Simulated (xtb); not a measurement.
# C6H7Al (Al(C5H4Me)): GFN0-xTB

Aim: the vertical singlet–triplet gap of C6H7Al (Al(C5H4Me)) at GFN0-xTB, from 2 runs. 

Program for the calculation: xtb 6.7.1.

12 further runs of the same task are left out: 12 set aside as unsound or not needed.

### 1 The molecule

C6H7Al: 14 atoms, total charge 0, spin state singlet. As SMILES, `C[c-]12->[Al+]345<-[cH]([cH]->3[cH]->41)[cH]->52`. The shape comes from GFN2-xTB, which is rough for such elements, and wasn't checked as a minimum. This is one conformer, not always the lowest.

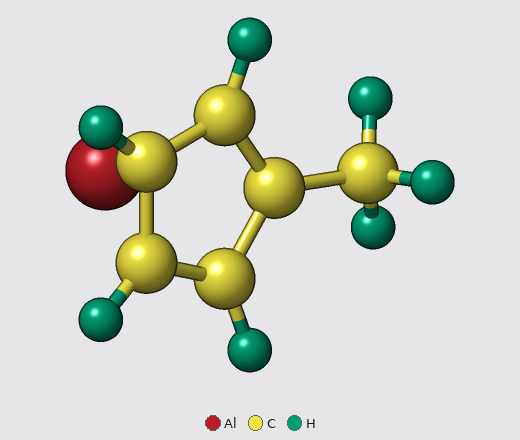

Viewed from a chosen angle; aluminium red, carbon yellow, hydrogen teal.

### 2 Energy and forces at GFN0-xTB

Input file .CHRG:

```
0
```

Input file .UHF:

```
0
```

Input file start.xyz:

```xyz
14

Al    -0.68203    -0.30739    -2.03695
C      0.47573     0.20257     0.07044
C      1.84657     0.78682     0.18091
C     -0.73416     0.92159     0.05473
C     -1.79915    -0.00243     0.09254
C     -1.25040    -1.29306     0.10542
C      0.15394    -1.16761     0.07497
H      2.58861     0.11486    -0.24832
H      2.10324     0.95008     1.22886
H      1.90158     1.74576    -0.33308
H     -0.82548     1.99023     0.16251
H     -2.84162     0.24297     0.21248
H     -1.79754    -2.21242     0.23521
H      0.86071    -1.97198     0.20028
```

The run is started by

```bash
$ xtb --grad --gfn 0 --json -- start.xyz > run.log
```

Standard output:

```text
* xtb version 6.7.1
[...]
          :  # basis functions                  48          :
[...]
          :  # electrons                        34          :
[...]
 Zeroth order Hamiltonian       ...        0 min,  0.001 sec (  9.754%)
[...]
         ::                     SUMMARY                     ::
         :::::::::::::::::::::::::::::::::::::::::::::::::::::
         :: total energy             -17.772857138858 Eh    ::
         :: gradient norm              0.035652922702 Eh/a0 ::
         :: HOMO-LUMO gap              4.770407285981 eV    ::
         ::.................................................::
         :: H0 energy                -18.034727109250 Eh    ::
         :: repulsion energy           0.301174139495 Eh    ::
         :: electrostat energy        -0.034814951106 Eh    ::
         :: -> Gsolv                   0.000000000000 Eh    ::
         ::    -> Gsasa                0.000000000000 Eh    ::
         ::    -> Gshift               0.000000000000 Eh    ::
         :: dispersion energy         -0.004489217997 Eh    ::
         :: short-range corr.          0.000000000000 Eh    ::
         :: add. restraining           0.000000000000 Eh    ::
         :: total charge              -0.000000000000 e     ::
         :::::::::::::::::::::::::::::::::::::::::::::::::::::
[...]
        17        2.0000           -0.4051097             -11.0236 (HOMO)
        18                         -0.2298004              -6.2532 (LUMO)
[...]
     #   Z          covCN         q      C6AA      α(0)
     1  13 Al       2.644     0.240   142.191    23.264
     2   6 C        3.560     0.083    22.246     6.939
     3   6 C        3.753    -0.410    33.022     8.293
     4   6 C        3.570    -0.144    26.846     7.609
     5   6 C        3.563    -0.110    26.130     7.517
     6   6 C        3.560    -0.110    26.156     7.524
     7   6 C        3.567    -0.144    26.872     7.616
     8   1 H        0.925     0.109     1.704     2.041
     9   1 H        0.924     0.121     1.605     1.981
    10   1 H        0.925     0.108     1.711     2.045
    11   1 H        0.926     0.067     2.115     2.274
    12   1 H        0.926     0.061     2.190     2.314
    13   1 H        0.926     0.061     2.189     2.314
    14   1 H        0.926     0.067     2.116     2.275
[...]
          | TOTAL ENERGY              -17.772857138858 Eh   |
          | GRADIENT NORM               0.035652922702 Eh/α |
          | HOMO-LUMO GAP               4.770407285981 eV   |
           -------------------------------------------------
[...]
```

Standard error:

```text
normal termination of xtb
```

Wall time 0.084 s (1 thread of Intel Xeon Platinum 8259CL at 2.50GHz (Skylake/Cascade Lake), shared host).

### 3 The triplet, same level

.CHRG is that of step 2.

Input file .UHF:

```
2
```

Input file coord:

```
$coord angs
    -0.6820300    -0.3073900    -2.0369500  Al
     0.4757300     0.2025700     0.0704400  C
     1.8465700     0.7868200     0.1809100  C
    -0.7341600     0.9215900     0.0547300  C
    -1.7991500    -0.0024300     0.0925400  C
    -1.2504000    -1.2930600     0.1054200  C
     0.1539400    -1.1676100     0.0749700  C
     2.5886100     0.1148600    -0.2483200  H
     2.1032400     0.9500800     1.2288600  H
     1.9015800     1.7457600    -0.3330800  H
    -0.8254800     1.9902300     0.1625100  H
    -2.8416200     0.2429700     0.2124800  H
    -1.7975400    -2.2124200     0.2352100  H
     0.8607100    -1.9719800     0.2002800  H
$end
```

The run is started by

```bash
$ xtb --grad --gfn 0 -- coord > run.log
```

Standard output:

```text
* xtb version 6.7.1
[...]
          :  # basis functions                  48          :
[...]
          :  # electrons                        34          :
[...]
 Zeroth order Hamiltonian       ...        0 min,  0.001 sec ( 11.806%)
[...]
         ::                     SUMMARY                     ::
         :::::::::::::::::::::::::::::::::::::::::::::::::::::
         :: total energy             -17.597796153040 Eh    ::
         :: gradient norm              0.136558602659 Eh/a0 ::
         :: HOMO-LUMO gap              0.102651093783 eV    ::
         ::.................................................::
         :: H0 energy                -17.859666123432 Eh    ::
         :: repulsion energy           0.301174139495 Eh    ::
         :: electrostat energy        -0.034814951106 Eh    ::
         :: -> Gsolv                   0.000000000000 Eh    ::
         ::    -> Gsasa                0.000000000000 Eh    ::
         ::    -> Gshift               0.000000000000 Eh    ::
         :: dispersion energy         -0.004489217997 Eh    ::
         :: short-range corr.          0.000000000000 Eh    ::
         :: add. restraining           0.000000000000 Eh    ::
         :: total charge              -0.000000000000 e     ::
         :::::::::::::::::::::::::::::::::::::::::::::::::::::
[...]
        18        0.8793           -0.2298004              -6.2532 (HOMO)
        19        0.1207           -0.2260281              -6.1505 (LUMO)
[...]
     #   Z          covCN         q      C6AA      α(0)
     1  13 Al       2.644     0.240   142.191    23.264
     2   6 C        3.560     0.083    22.246     6.939
     3   6 C        3.753    -0.410    33.022     8.293
     4   6 C        3.570    -0.144    26.846     7.609
     5   6 C        3.563    -0.110    26.130     7.517
     6   6 C        3.560    -0.110    26.156     7.524
     7   6 C        3.567    -0.144    26.872     7.616
     8   1 H        0.925     0.109     1.704     2.041
     9   1 H        0.924     0.121     1.605     1.981
    10   1 H        0.925     0.108     1.711     2.045
    11   1 H        0.926     0.067     2.115     2.274
    12   1 H        0.926     0.061     2.190     2.314
    13   1 H        0.926     0.061     2.189     2.314
    14   1 H        0.926     0.067     2.116     2.275
[...]
          | TOTAL ENERGY              -17.597796153040 Eh   |
          | GRADIENT NORM               0.136558602659 Eh/α |
          | HOMO-LUMO GAP               0.102651093783 eV   |
           -------------------------------------------------
[...]
```

Standard error:

```text
normal termination of xtb
```

Wall time 0.047 s (1 thread of Intel Xeon Platinum 8259CL at 2.50GHz (Skylake/Cascade Lake), shared host).

### 4 What came out

Level: GFN0-xTB.

| quantity | value |
| --- | --- |
| singlet: total energy | -17.77286 Eh |
| singlet: dipole moment | 2.59 D |
| singlet: HOMO energy | -11.02 eV |
| singlet: LUMO energy | -6.25 eV |
| singlet: HOMO–LUMO gap | 4.77 eV |
| singlet: dispersion energy | -11.79 kJ/mol |
| singlet: largest force on an atom | 1.585 eV/Å |
| singlet: mean polarisability (D4 model) | 84.0 bohr³ |
| triplet: total energy | -17.59780 Eh |
| triplet: dipole moment | 12.52 D |
| triplet: HOMO energy (partly filled) | -6.25 eV |
| triplet: LUMO energy | -6.15 eV |
| triplet: dispersion energy | -11.79 kJ/mol |
| triplet: largest force on an atom | 4.172 eV/Å |
| triplet: mean polarisability (D4 model) | 84.0 bohr³ |
| vertical energy of the triplet above the singlet | 4.764 eV |

What this shows: The method runs without spin polarisation, so open shells lack the exchange term that lowers high spin: such gaps come out too high and can have the wrong sign. The largest force (singlet) is 1.58 eV/Å: the shape isn't a stationary point for this species at this level. At this shape the triplet lies 4.76 eV (110 kcal/mol) above the singlet.
